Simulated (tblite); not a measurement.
## Frequency calculation, with input and output: C₃H₈Al₂Cl₃F

The run: frequency calculation of C₃H₈Al₂Cl₃F. Method and program: GFN2-xTB harmonic vibrations, gas phase (tblite 0.8.0).

It belongs to a series of runs on one base structure; here: H on Al replaced by CH2Cl.

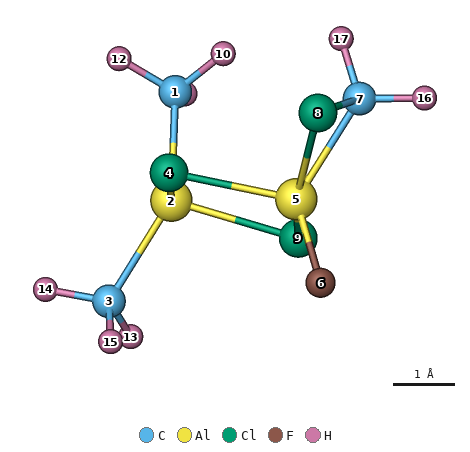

The structure (ball-and-stick view, seen at a tilt; atoms are numbered from 1 in the order of the input). Sticks mark near contacts.

Input
```
{"job": {"kind": "ir", "xc": "GFN2-xTB", "basis": "xTB"}, "charge": 0, "multiplicity": 1}
C     -1.621040     0.851895    -1.481025
Al    -1.274233    -0.156958     0.196237
C     -2.324950    -0.924889     1.692240
Cl     0.378891     1.049429     1.156384
Al     1.853241    -0.377557     0.458059
F      2.548193    -1.335939     1.613725
C      2.930800     0.391534    -1.029819
Cl     3.670218     1.224603     0.418171
Cl     0.258180    -1.678371    -0.312115
H     -0.714583     1.046509    -2.069054
H     -2.312644     0.330089    -2.149067
H     -2.077517     1.828357    -1.289592
H     -2.774825    -1.884738     1.415341
H     -3.159474    -0.279721     1.981223
H     -1.746596    -1.113233     2.605257
H      3.746346    -0.144575    -1.511568
H      2.612997     1.185594    -1.704308
```

The first line tells a small driver script what to run in tblite; the rest is the geometry in Å.

Run as:
```bash
OMP_NUM_THREADS=1 python <driver script> task.json out
```

Log
```
mode    cm-1     km/mol
  1      26.8      0.36
  2      55.7      0.24
  3      66.0      0.73
  4      78.2      0.26
  5      81.1      0.37
  6      97.9      0.48
  7     110.4      2.65
  8     125.5     11.55
  9     138.2      1.93
 10     144.9     27.05
 11     145.5      0.86
 12     165.2      2.63
 13     171.8      4.07
 14     193.3     26.36
 15     255.4     11.97
 16     313.6     82.45
 17     343.8     58.22
 18     352.1     47.58
 19     517.1     20.64
 20     519.6      1.42
 21     531.5      4.98
 22     538.3     20.26
 23     569.3    162.26
 24     608.4    244.93
 25     626.4    251.65
 26     660.5     18.21
 27     714.3    126.29
 28     783.8    126.40
 29    1025.9      2.78
 30    1108.7      2.61
 31    1328.8     35.92
 32    1331.6     19.30
 33    1425.9     14.45
 34    1445.9      0.27
 35    1450.3      0.54
 36    1459.0      0.10
 37    1461.8      0.76
 38    2903.9     45.09
 39    2912.4     32.79
 40    2928.3     13.20
 41    2937.7     38.38
 42    2952.9      6.37
 43    2953.8     14.75
 44    2971.8      6.49
 45    2984.8      2.56
```

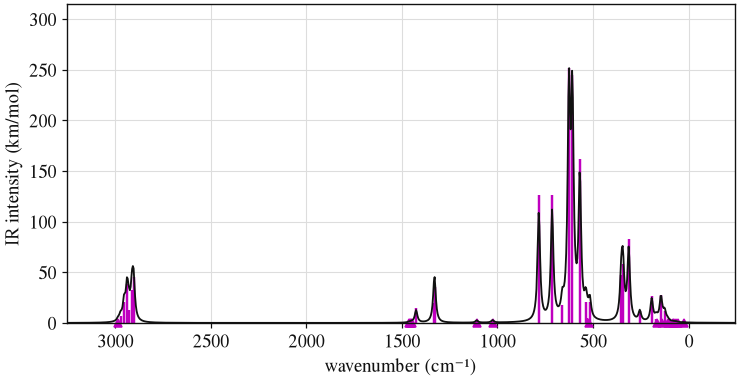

Harmonic infrared spectrum, unscaled: sticks (degenerate modes added up, dark ones marked on the axis) with a Lorentzian envelope of 16 cm⁻¹ full width, scaled to the tallest stick. 45 modes from 27 to 2985 cm⁻¹, none imaginary. The strongest line is at 626 cm⁻¹ (252 km/mol).

Results in brief

```json
{"quantity": "outcome", "value": "converged"}
{"quantity": "total energy", "value": "−850.8751 eV"}
{"quantity": "zero-point energy", "value": "63.6420 kcal/mol"}
{"quantity": "hardware", "value": "1 CPU thread, shared host"}
{"quantity": "wall time", "value": "1.9 s"}
{"quantity": "peak memory", "value": "0.18 GiB"}
```

Hardware used: one thread of Arm Neoverse N1. The machine was shared with other jobs.
